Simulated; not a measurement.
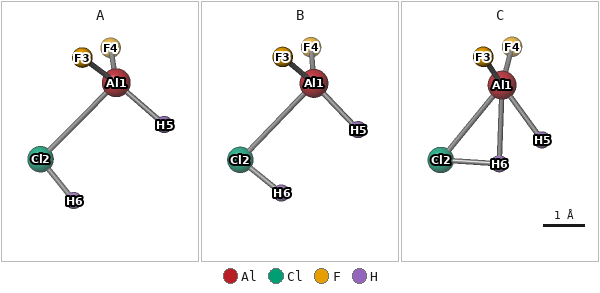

3 geometries from a converged minimum-energy path of AlH$_{2}$ClF$_{2}$, made up at the start of AlClF₂ and H$_{2}$, shuffled. Style: ball-and-stick. Shown at a tilt.

Level of theory: RKS B3LYP/cc-pVDZ. Settings: 7 movable images; climbing image; force threshold 0.05 eV/Å; iteration limit 60; starting path through a guess of the saddle point.

**Which frame is the transition state?**

C. In order along the path, whose images run from 0 to 8: C (image 4, +133.3 kJ/mol), B (image 7, +99.8 kJ/mol), A (image 8, +97.5 kJ/mol). Breaking: H5–H6 (0.77 → 1.23 at the top → 2.98 Å). Forming: Al1–H5 (2.26 → 1.66 at the top → 1.57 Å), Cl2–H6 (2.97 → 1.47 at the top → 1.30 Å).

Limits of the set-up: the start holds two separate molecules, 2.3 Å apart at their closest, whose relative position is a soft coordinate and is computed without a dispersion correction.

Wall-clock times: B3LYP/cc-pVDZ vibrational analysis, 38 s; B3LYP/cc-pVDZ path search (6 atoms), 1.7 min. They ran on one thread of Intel Xeon 6975P-C (Granite Rapids). Each time covers all that its run computed. The hosts were shared, so the times are rough. The program was a development build.
